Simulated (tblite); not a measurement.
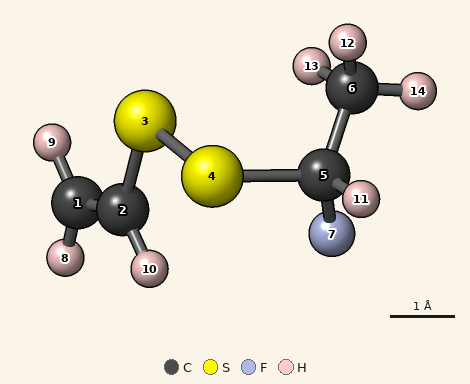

Figure 1. The structure as given in the input (ball-and-stick view, seen at a tilt; atoms are numbered from 1 in the order of the input). Bond lengths as drawn: C–C 1.32 to 1.51 Å, C–F 1.37 Å, C–H 1.08 to 1.09 Å, C–S 1.77 to 1.85 Å and S–S 2.03 Å.

# Nudged elastic band of C4H7FS2

C4H7FS2, computed with GFN2-xTB climbing-image nudged elastic band, gas phase (tblite 0.8.0).

**Input file**
```
{"job": {"xc": "GFN2-xTB", "basis": "xTB", "kind": "neb"}, "charge": 0, "multiplicity": 1}
C      3.087449     0.512976     0.423305
C      1.952665     0.478583    -0.247854
S      0.542524     1.449803     0.209351
S     -0.797871     0.952439    -1.232489
C     -1.619454    -0.560397    -0.561613
C     -2.142394    -0.372490     0.841729
F     -0.736636    -1.606538    -0.607546
H      3.925403    -0.092331     0.125018
H      3.217824     1.141953     1.286840
H      1.785644    -0.142080    -1.113557
H     -2.409264    -0.775738    -1.288536
H     -2.870265     0.433527     0.854152
H     -1.323750    -0.127261     1.516525
H     -2.612553    -1.292917     1.181479
```

The first line tells a small driver script what to run in tblite; the rest is the geometry in Å.

Launched with:
```bash
OMP_NUM_THREADS=1 python <driver script> task.json out
```

**Log**
```
image   E - E0 / eV
  0       0.0000
  1       0.0513
  2       0.1687
  3       0.2261
  4       0.1530
  5       0.0614
  6       0.0332
```

**Results in brief**

```json
{"quantity": "outcome", "value": "converged"}
{"quantity": "forward barrier", "value": "0.226 eV"}
{"quantity": "hardware", "value": "1 CPU thread, shared host"}
{"quantity": "wall time", "value": "1.1 s"}
{"quantity": "peak memory", "value": "0.19 GiB"}
```

Hardware: one thread of AMD EPYC 9R45. The machine was shared with other jobs.
